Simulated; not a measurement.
CH3F···CH3F (SMILES CF.CF)

Input

```
crystal:
  periodic: [false, false, false]
  atoms:
    - {symbol: C, position_ang: [-0.002999, 0.068753, -1.921764]}
    - {symbol: F, position_ang: [1.121261, 0.517248, -1.253445]}
    - {symbol: H, position_ang: [-0.404888, 0.888210, -2.521266]}
    - {symbol: H, position_ang: [-0.740124, -0.260481, -1.188209]}
    - {symbol: H, position_ang: [0.282712, -0.761700, -2.570726]}
    - {symbol: C, position_ang: [0.003195, -0.069185, 1.921748]}
    - {symbol: F, position_ang: [-1.125531, -0.506888, 1.253801]}
    - {symbol: H, position_ang: [0.736781, 0.268615, 1.188541]}
    - {symbol: H, position_ang: [0.407101, -0.897270, 2.507898]}
    - {symbol: H, position_ang: [-0.277507, 0.752898, 2.583423]}
basis:
  gaussian: {orbitals: "def2-TZVPPD.json"}
hamiltonian: {xc: pbe0, dispersion: d4}
output: {orbitals: {seedname: orbitals}}
```

Command:

```sh
dft run in.yaml --threads 4 --pin off --events-out ev --progress --plain --max-ram 9574MiB
```

Geometry: PBE0-D4/def2-TZVP.

Level of theory: RKS PBE0-D4/def2-TZVPPD.

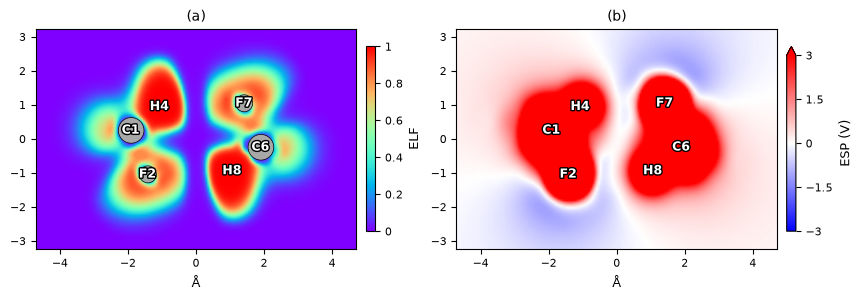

Figure 1. (a) electron localisation function; (b) electrostatic potential on the plane of atoms F7, C6 and H8. Grey discs cover the atomic cores in the ELF map.

Describe what can be read from this map.

Answer.
- The section cuts through C, F and H sites.
- F7···H4 (2.48 Å): the ELF dips to about 0 between them: a non-bonded, intermolecular contact.
- C–F (1.38 Å): the ELF peaks at about 0.80 between the atoms, as expected for a polar covalent bond.
- C–H (1.09 Å): the ELF climbs to about 1 towards the hydrogen, as it does in any bond to H: a covalent bond by its length.
- The ELF also peaks beside F2 and F7, away from the bonds: lone-pair regions.
- Outside the dense part of the complex the potential is most negative (−1.1 V) near F2 and F7.

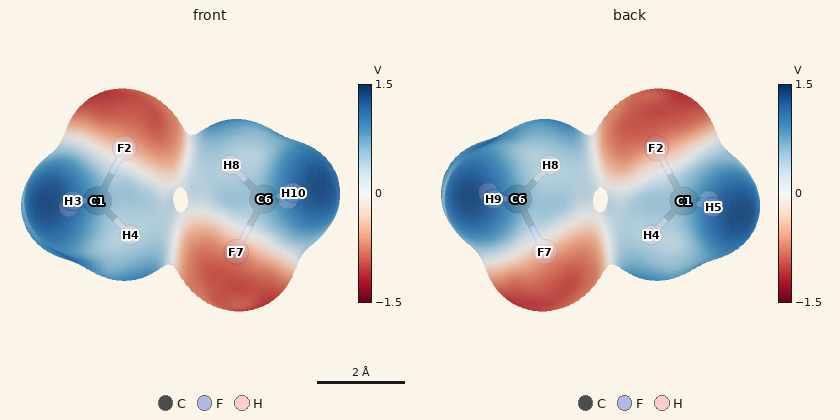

Figure 2. The molecular electrostatic potential painted on the density surface at 0.004 e/bohr³, seen from the front and from behind; the colour scale runs from red (negative) to blue (positive).

Which sites attract a positive test charge, and which a negative one?

Answer. A positive charge is drawn to the negative regions and a negative charge to the positive ones. The most negative region (about −1.1 V) lies over F2 and F7, the most positive (about +1.4 V) over H3, H5, H9 and H10.

Timing: the PBE0-D4/def2-TZVPPD run behind this (10 atoms in its input) took 2.1 s on 4 threads of Arm Neoverse V1. The host was shared, so the time is rough. The program was a development build.
